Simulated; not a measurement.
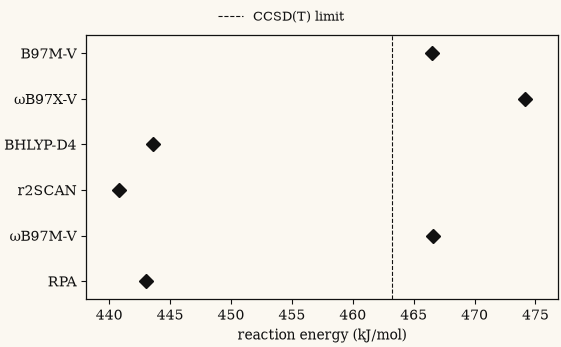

Electronic reaction energy of C₃H₆F₂O (CC(F)OCF) → C₂H₄F₂O (FCOCF) + CH₂ ([CH2]) [triplet] (SMILES in brackets) at several levels (functionals in def2-TZVPP unless a basis is named), isolated molecules at PBE0-D4 triple-zeta geometries, minima by their frequencies, no zero-point or thermal terms. The line is frozen-core CCSD(T) at the basis limit (MP2 extrapolated from triple and quadruple zeta, plus CCSD(T) less MP2 in a smaller set). RPA holds a correlation term that converges slowly with the basis, so part of the distance to the limit is basis error. No dispersion term is added to r2SCAN. The limit lies 12.1 kJ/mol from CCSD(T)/def2-TZVPP, so the line itself is uncertain by a part of that.

What do zero-point energy and temperature add?

Answer. Zero-point change −26.9 kJ/mol; at 298.15 K and 1 bar the CCSD(T) limit plus thermal terms gives an enthalpy of reaction of 442.8 and a free energy of 394.6 kJ/mol (harmonic PBE0-D4 modes, ideal gas).

Give the values.

Answer.
| level | kJ/mol | less CCSD(T) limit |
| --- | --- | --- |
| B97M-V | 466.5 | 3.3 |
| ωB97X-V | 474.2 | 10.9 |
| BHLYP-D4 | 443.6 | −19.6 |
| r2SCAN | 440.8 | −22.4 |
| ωB97M-V | 466.6 | 3.4 |
| RPA | 443.0 | −20.2 |
| CCSD(T) limit | 463.2 | 0.0 |

Caveats: one conformer of each flexible molecule; other spin states of the triplet species weren't compared here.
